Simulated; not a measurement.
# Wannier-function calculation of MgGeSb2

System: MgGeSb2 (P3m1, 4 atoms in the cell).
Method: maximally localised Wannier functions of r2SCAN bands, plane waves, PAW, no spin polarisation.

The structure was built on a prototype by a generator; it need not be a known phase. The geometry comes from this level: r2SCAN. It belongs to a series of runs on one base structure; here: all s p, disentangled.

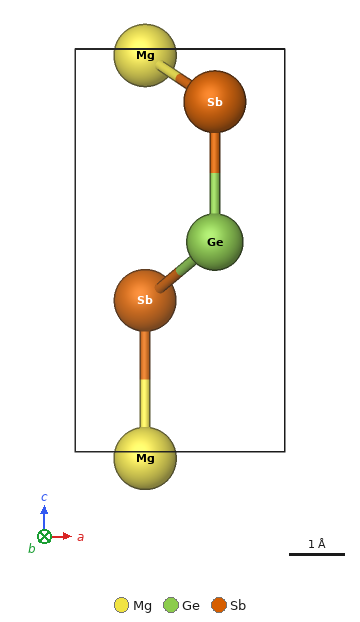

**Figure 1.** The structure (ball-and-stick view of the cell of the calculation, along the b axis). An atom can appear more than once, as a periodic image. Near neighbours in the periodic cell (some may lie outside the picture): Mg has 4 Sb at 2.71 to 2.91 Å; Ge has 4 Sb at 2.59 to 2.79 Å; Sb has 3 Ge at 2.79 Å and 1 Mg at 2.91 Å; Sb has 1 Ge at 2.59 Å and 3 Mg at 2.71 Å.

### Input
```yaml
crystal:
  lattice:
    - [4.4542154147, 0.0, 0.0]
    - [-2.2271077073, 3.8574637031, 0.0]
    - [0.0, 0.0, 7.4299923766]
  atoms:
    - { symbol: Mg, position: [0.3333333333, 0.6666666667, -0.0161092903] }
    - { symbol: Ge, position: [0.6666666667, 0.3333333333, 0.520954266] }
    - { symbol: Sb, position: [0.3333333333, 0.6666666667, 0.3760566734] }
    - { symbol: Sb, position: [0.6666666667, 0.3333333333, 0.8690983508] }
kpoints:
  mp_grid: { grid: [6, 6, 4] }
  band_path:
    path:
      - [[0.0, 0.0, 0.0], [0.5, 4.565687036922e-17, -6.607124215606e-19], [0.3333333333333, 0.3333333333333, -9.796921414306e-30], [0.0, 0.0, 0.0], [4.247168789917e-36, -1.675463281638e-35, 0.5], [0.5, 4.58350398103e-17, 0.5], [0.3333333333333, 0.3333333333333, 0.5], [4.247168789917e-36, -1.675463281638e-35, 0.5]]
      - [[0.5, 4.58350398103e-17, 0.5], [0.5, 4.565687036922e-17, -6.607124215606e-19]]
      - [[0.3333333333333, 0.3333333333333, 0.5], [0.3333333333333, 0.3333333333333, -9.796921414306e-30]]
    npoints: 10
hamiltonian:
  xc: r2scan
scf:
  occupations: { method: fermi_dirac, width: 0.02 }
  n_extra_bands: 16
output:
  forces: false
  stress: false
  eigenvalues: true
  wannier:
    kmesh: [6, 6, 2]
    projections:
      - { species: Sb, l: s, shell: 5 }
      - { species: Sb, l: p, shell: 5 }
      - { species: Ge, l: s, shell: 4 }
      - { species: Ge, l: p, shell: 4 }
      - { species: Mg, l: s, shell: 3 }
      - { species: Mg, l: p, shell: 3 }
    minimise: true
    write_hr: true
    conv_tol: 1.0e-08
    max_iter: 3000
    disentanglement: { window: [-19.59, 22.41], frozen_window: [-1.59, 7.91] }
```

### File wannier.win
```
! dft wannier90 interface
! projections by site (counted from 0) and shell: 2 5S, 3 5S, 2 5P, 3 5P, 1 4S, 1 4P, 0 3S, 0 3P
! states of the run's bands (counted from 1): 1-16, 20-53
num_bands = 50
num_wann  = 16
num_iter  = 2000
conv_tol = 1e-8
conv_window = 5
dis_win_min = -19.59
dis_win_max = 22.41
dis_froz_min = -1.59
dis_froz_max = 7.91
dis_num_iter = 10000
guiding_centres = true
shell_list = 2 1
write_hr = true

begin unit_cell_cart
Ang
        4.454215414723996  -2.8867509312301167e-11                      0.0
       -2.227107707336998        3.857463703093653                      0.0
                      0.0                      0.0             7.4299923766
end unit_cell_cart

begin atoms_frac
Mg       0.33333333333333326       0.6666666666666666            -0.0161092903
Ge        0.6666666666666666       0.3333333333333333              0.520954266
Sb       0.33333333333333326       0.6666666666666666             0.3760566734
Sb        0.6666666666666666       0.3333333333333333             0.8690983508
end atoms_frac

mp_grid = 6 6 2
```

Run on 4 threads of Arm Neoverse V1, 24 GiB of memory available, shared host.

Launch command:
```bash
dft run input.yaml --threads 4 --pin off --max-ram 3686MiB --backend cpu --events-out ev --progress --plain --runs-dir out
```

### Log
```
Mg: the file doesn't list 3p, so it is added from the neutral free atom; the dataset's partial waves leave at most 1.8e-2 of an orbital's norm unspanned inside its sphere
scf.n_extra_bands = 16 over 27 filled bands (N_el = 54.0): the run solves 43 bands
Engine: dft, aarch64-unknown-linux-gnu
Pseudopotentials: kind: paw
Pseudopotential: Mg, paw, valence charge 10, recommended cutoff 500 eV (meta_gga), Mg.paw
Pseudopotential: Ge, paw, valence charge 14, recommended cutoff 500 eV (meta_gga), Ge.paw
Pseudopotential: Sb, paw, valence charge 15, recommended cutoff 500 eV (meta_gga), Sb.paw
Functional definition: r2SCAN
  parameter k0 = 0.174
  parameter k1 = 0.065
  parameter a1 = 4.9479
  exchange = r2scan_x(k0 = k0, k1 = k1, a1 = a1)
  correlation = r2scan_c
Crystal: 4 atoms, lattice volume = 127.662 Å³
Basis set: ecut = 500 eV, 3237 PW (Γ), exchange–correlation on 144×144×240 points (64 copies of the dense FFT grid, shifted against one another)
Bands: 43, of which v1, the nominal top of the filled ones, is band 27 counted from 1 (26 counted from 0)
Symmetry: 6 space group operations
Space group: P3m1 (ITA 156), of the structure as read, at distance tolerance 5.0e-5 Å
k-points: 24 of 144 (time reversal used)
Non-local potential: Mg, projectors of the file, l = 0: 3, l = 1: 2, l = 2: 1
Non-local potential: Ge, projectors of the file, l = 0: 2, l = 1: 2, l = 2: 3, l = 3: 1
Non-local potential: Sb, projectors of the file, l = 0: 2, l = 1: 2, l = 2: 2, l = 3: 2
PAW form: soft (Blöchl's): semilocal exchange-correlation on the pseudo side does not see the compensation charge
PAW frozen core: Mg, regenerated for the run's functional (the file was generated under x = pbe(κ = 0.804, μ = 0.2195149727645171), c = pbe(β = 0.06672455060314922))
PAW frozen core: Ge, regenerated for the run's functional (the file was generated under x = pbe(κ = 0.804, μ = 0.2195149727645171), c = pbe(β = 0.06672455060314922))
PAW frozen core: Sb, regenerated for the run's functional (the file was generated under x = pbe(κ = 0.804, μ = 0.2195149727645171), c = pbe(β = 0.06672455060314922))
PAW one-centre angular grid: Mg, 302 points (default); XC on 224 Gauss nodes
PAW one-centre angular grid: Ge, 590 points (default); XC on 160 Gauss nodes
PAW one-centre angular grid: Sb, 590 points (default); XC on 160 Gauss nodes
Initial density: superposition of atomic densities (neutral atoms: chi_scale 0, normalization atom), corrected by the library's trained network
Initial wavefunctions: pseudopotential atomic-orbital guess
Functional: x = r2scan, c = r2scan; τ floored in thin density (d = 2e-4 eV/Å³)
SCF iter   1: F=—  HF=-19227.664582 eV  |F-HF|=—  |Δ(HF+E_count)|=         —  Δρ=6.51e-3  dr2=1.48e-1  dr2_τ=6.16e-3  ethr=1.77e-3  ⟨swp⟩=7.3  Hψ=5108  notcnv=0  defer=148
preconditioner: auto → LDOS  [insulator: Δε(μ)=0.074 eV  Ē_g=11.864 eV  σ=0.020 eV  W_gap=0.63  n_scr=34 (ndim 8)  ℏωp=13.1 eV  f_vac=0.088  D(μ)=1.41/eV (n_scr^D=2)  ε∞_Penn≈2.2  β→1.0]
SCF iter   2: F=—  HF=-19227.673607 eV  |F-HF|=—  |Δ(HF+E_count)|=   9.03e-3  Δρ=2.37e-3  dr2=5.63e-3  dr2_τ=2.94e-4  ethr=2.74e-4  ⟨swp⟩=2.5  Hψ=2009  notcnv=0  defer=249
SCF iter   3: F=—  HF=-19227.670500 eV  |F-HF|=—  |Δ(HF+E_count)|=   3.11e-3  Δρ=1.47e-3  dr2=2.29e-3  dr2_τ=3.47e-5  ethr=1.04e-5  ⟨swp⟩=2.0  Hψ=1566  notcnv=0  defer=249
SCF iter   4: F=—  HF=-19227.668600 eV  |F-HF|=—  |Δ(HF+E_count)|=   1.90e-3  Δρ=4.59e-4  dr2=2.60e-4  dr2_τ=1.28e-6  ethr=4.24e-6  ⟨swp⟩=2.0  Hψ=1223  notcnv=0  defer=249
SCF iter   5: F=—  HF=-19227.668491 eV  |F-HF|=—  |Δ(HF+E_count)|=   1.09e-4  Δρ=1.09e-4  dr2=2.11e-5  dr2_τ=3.77e-7  ethr=4.82e-7  ⟨swp⟩=2.0  Hψ=1432  notcnv=0  defer=249
SCF iter   6: F=—  HF=-19227.668473 eV  |F-HF|=—  |Δ(HF+E_count)|=   1.80e-5  Δρ=4.39e-5  dr2=2.63e-6  dr2_τ=1.22e-7  ethr=3.91e-8  ⟨swp⟩=2.0  Hψ=1309  notcnv=0  defer=249
SCF iter   7: F=—  HF=-19227.668474 eV  |F-HF|=—  |Δ(HF+E_count)|=   3.77e-7  Δρ=1.01e-5  dr2=1.24e-7  dr2_τ=5.03e-9  ethr=4.87e-9  ⟨swp⟩=2.0  Hψ=1335  notcnv=0  defer=249
SCF iter   8: F=-19227.668474 eV  HF=-19227.668474 eV  |F-HF|=4.11e-9  |Δ(HF+E_count)|=   9.07e-8  Δρ=2.76e-6  dr2=5.78e-9  dr2_τ=3.11e-10  ethr=1.85e-10  ⟨swp⟩=13.1  Hψ=5786  notcnv=0
SCF 1 converged in 8 iterations: F = -19227.668474 eV  dr2 = 5.78e-9
  greatest PAW one-centre occupation: 1.000 electrons in one spin orbital (limit 2), on the Mg atom at site 0 (counted from 0), in its partial waves of l = 0
```

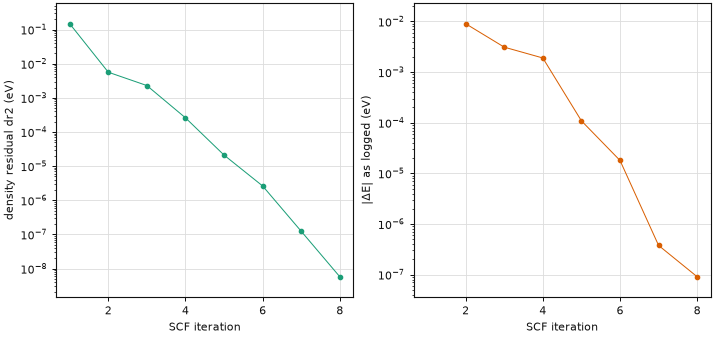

**Figure 2.** Convergence of the self-consistent field: density residual dr2 and size of the energy change against the SCF iteration. The residual falls at every step.

```
NSCF: frozen V_eff on 93 k-points
NSCF: frozen V_eff on 17 k-points
WARN: eigensolver did not converge (k=16): 1 band(s) unlocked after 20 sweeps at ethr=2.71e-12 eV (storage-precision floor; scheduled 1.00e-12 eV) (lowest unlocked band 42, counted from 0; max residual 3.48e-6 eV among the unlocked bands, 3.48e-6 eV over every band; other slots of this pass that fall short are told together in one closing line; warning suppressed until the next SCF loop or pass starts)
the Wannier pass solved 17 of the 72 points of its mesh, and has the states at the others by symmetry: states obtained by the crystal's operations at points that were solved too leave a residual of 4.07e-13 eV (read by the count's bands and the next), within 8.33e-6 eV
NSCF: frozen V_eff on 17 k-points
the Wannier pass solved 17 of the 72 points of its mesh, and has the states at the others by symmetry: states obtained by the crystal's operations at points that were solved too leave a residual of 4.44e-13 eV (read by the count's bands and the next), within 8.33e-6 eV
SCF converged after 8 iterations
Free energy (F): -19227.668474 eV
Harris-Foulkes:  -19227.668474 eV  (|F-HF|=4.11e-9)
Internal energy: -19227.666114 eV  (E = F + TS)
E sigma→0 (E₀):  -19227.667294 eV
Entropy (-TS):   -0.002360 eV (-0.590 meV/atom)
Fermi energy:    6.199086 eV
--- Per-component energies (eV) ---
  E_band       = -1008.292107
  E_kinetic    = 597.273674
  E_local      = -8220.134137  (includes V_loc(G=0)·N_el)
  E_nonlocal   = 1241.982563
  E_hartree    = 3523.245545
  E_xc         = -349.050053
  E_vxc        = -310.151461  (∫ρ·V_xc dr)
  E_paw        = -11535.031438  (= ΣΔE_a)
  E_vpaw       = -1383.954752  (= ΣTr[D̂ρ^β])
  E_aug_tail   = 0.000012  (compensation charges beyond the density's cutoff)
  E_vtau       = 20.199672  (kinetic-family band-sum trace: ∫τ·v_τ [+ j·A + Jᵃ·Aᵃ] dr)
  E_ewald      = -4485.852381
  E_core_change = -0.099900  (= ΣΔE_core)
  E_smearing   = -0.002360  (= −TS)
  E_closure    = 0.000000  (closes the sum)
  Σ components = -19227.668474   (vs F -19227.668474, Δ=0.00e0)
--- Band table (eV; the first three rows and the last of 24) ---
  k-point 0: bands = ["-72.2919", "-37.4097", "-37.3854", "-37.3854", "-23.8810", "-23.8810", "-23.7938", "-23.7938", "-23.7741", "-22.6129", "-22.5430", "-22.5430", "-22.4258", "-22.4258", "-19.6119", "-19.6119", "-19.5793", "-19.5752", "-19.5752", "-5.8495", "-3.3407", "-0.4711", "4.3627", "4.3627", "4.6646", "5.5172", "6.4139", "6.4139", "8.2670", "8.2670", "8.8088", "10.0104", "12.0169", "12.0169", "12.3336", "12.8781", "12.8781", "14.0663", "14.5569", "14.7108", "14.7108", "15.7079", "16.9978"]
  k-point 1: bands = ["-72.2919", "-37.4097", "-37.3854", "-37.3854", "-23.8810", "-23.8810", "-23.7938", "-23.7938", "-23.7741", "-22.6129", "-22.5430", "-22.5430", "-22.4258", "-22.4258", "-19.6119", "-19.6119", "-19.5793", "-19.5752", "-19.5752", "-5.8111", "-3.5334", "-0.0368", "3.9406", "4.3956", "4.3956", "5.5728", "6.3066", "6.3066", "8.3433", "8.3433", "9.3640", "10.0843", "11.7661", "11.7661", "12.5624", "13.3380", "13.3380", "13.6191", "14.8501", "15.2930", "15.3602", "15.3602", "16.5167"]
  k-point 2: bands = ["-72.2919", "-37.4097", "-37.3854", "-37.3854", "-23.8810", "-23.8810", "-23.7938", "-23.7938", "-23.7741", "-22.6129", "-22.5430", "-22.5430", "-22.4258", "-22.4258", "-19.6119", "-19.6119", "-19.5794", "-19.5752", "-19.5752", "-5.7694", "-3.7051", "0.4763", "3.2282", "4.4310", "4.4310", "5.6076", "6.2032", "6.2032", "8.4153", "8.4153", "9.3163", "11.2581", "11.5670", "11.5670", "12.2183", "12.9562", "14.3026", "14.3026", "14.5116", "14.9270", "14.9270", "16.3998", "16.8054"]
  k-point 23: bands = ["-72.2919", "-37.4097", "-37.3857", "-37.3856", "-23.8790", "-23.8789", "-23.7945", "-23.7941", "-23.7721", "-22.6109", "-22.5442", "-22.5436", "-22.4244", "-22.4240", "-19.6140", "-19.6091", "-19.5770", "-19.5769", "-19.5767", "-3.8319", "-3.5493", "-1.7641", "1.9857", "2.3741", "3.7189", "3.8297", "4.9688", "7.0273", "8.7407", "9.3677", "10.7020", "10.7130", "10.9954", "12.5173", "13.5955", "13.8412", "14.0764", "16.1338", "16.9067", "17.1143", "17.4245", "18.0009", "19.5302"]
Wannier search: line search 1 of at most 3000: gauge-dependent spread (as the search counts it) 13.1502438 Å², largest recent change 7.1e0 Å² and fall left 7.6e-2 Å² against conv_tol 1.0e-8 Å², 0 stops escaped
```

### File wannier.spreads.toml
```
omega_i_ang2 = 25.834774410866885
omega_d_ang2 = 0.039316461786987285
omega_od_ang2 = 4.012060180705484
omega_total_ang2 = 29.886151053359356
least_projectability = 0.6450765925946261
b_vectors_match_mmn = true
n_iter = 37
converged = true
rejected_fitted_steps = 0
dis_converged = true
dis_n_iter = 1255
dis_n_moved = 0
dis_level_miss = 0.00796954312893484

[[wannier]]
r = [2.804478438784922, 0.9524761203589226, 4.043191315529718]
spread = 1.6390931159004296

[[wannier]]
r = [2.2271076789796904, 1.9525115047973538, 4.043191321255487]
spread = 1.6390931265136715

[[wannier]]
r = [1.6497370243109424, 0.9524760823159334, 4.043191335101223]
spread = 1.6390931583859292

[[wannier]]
r = [2.227107686903088, 1.285821230159906, 3.1401571115230418]
spread = 1.7158247986919406

[[wannier]]
r = [0.616312482906686, 2.9274706144070715, 2.632123917418636]
spread = 1.790201054722429

[[wannier]]
r = [-0.00000002610467428362277, 1.859986007876563, 2.63212429490464]
spread = 1.790201102780511

[[wannier]]
r = [-0.6163125217579754, 2.9274706120300675, 2.6321240732012563]
spread = 1.7902011193908383

[[wannier]]
r = [2.2271077334598286, 1.9851998783425984, 6.271872661609248]
spread = 1.8740166477692384

[[wannier]]
r = [2.832787370381418, 0.9361318933727549, 6.271872672281205]
spread = 1.8740166520744026

[[wannier]]
r = [1.6214280308525455, 0.9361319318423559, 6.27187265373079]
spread = 1.874016657896071

[[wannier]]
r = [0.00000006341743524256109, 2.5716426378541897, 3.434494149638034]
spread = 1.8853234697512136

[[wannier]]
r = [2.2271076966498584, 1.285821233635771, 7.144788342066042]
spread = 1.921320165863314

[[wannier]]
r = [0.00000000010789866012338044, 2.5716424689270636, -1.4935192291841939]
spread = 2.075882618130869

[[wannier]]
r = [-0.000000017596807852731524, 1.5124118840497716, 0.577072253370184]
spread = 2.1259557742942525

[[wannier]]
r = [-0.9173205824782664, 3.1012577832977266, 0.5770722521428088]
spread = 2.1259557813099335

[[wannier]]
r = [0.9173205989692673, 3.10125773687904, 0.5770722544205239]
spread = 2.12595580988463

[[curvature_check]]
after_line_search = 19
omega_tilde_before_ang2 = 6.81261081183155
krylov_steps = 50
lowest_ritz_value_ang2 = -5.6403368760918235
residual_ang2 = 8.20730785406258e-18
settled = true
first_negative_step = 3
curvature_along_ang2 = -3.803259939226421
angle_rad = 0.7997725180398172
omega_tilde_after_ang2 = 4.824332485571277
outcome = "escaped"

[[curvature_check]]
after_line_search = 37
omega_tilde_before_ang2 = 4.051376642492472
krylov_steps = 43
lowest_ritz_value_ang2 = 0.5714329591632762
residual_ang2 = 5.414872822217948e-9
settled = true
outcome = "no-negative-curvature"
```

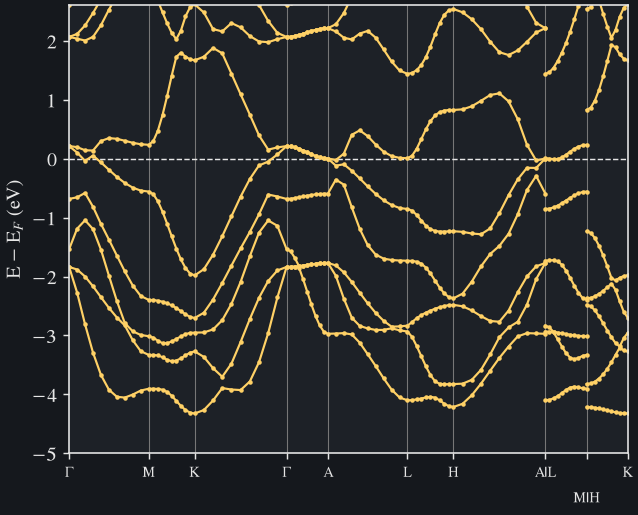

**Figure 3.** Band structure along Γ–M–K–Γ–A–L–H–A|L–M|H–K, with energies from the Fermi level. Bands cross the Fermi level: a metal at this level of theory.

### Results in brief

- outcome: converged
- space group (tolerance 0.01 Å): P3m1 (156)
- electrons treated: 54
- free energy: −19227.6685 eV
- total spread of the Wannier functions: 29.886 Å²
- Fermi energy: 6.199 eV
- band gap: none (metallic)
- wall time: 35 s (CPU time 2.2 min)
- peak memory: 0.87 GiB

### Notes

The program warns: the eigensolver left some states unconverged.
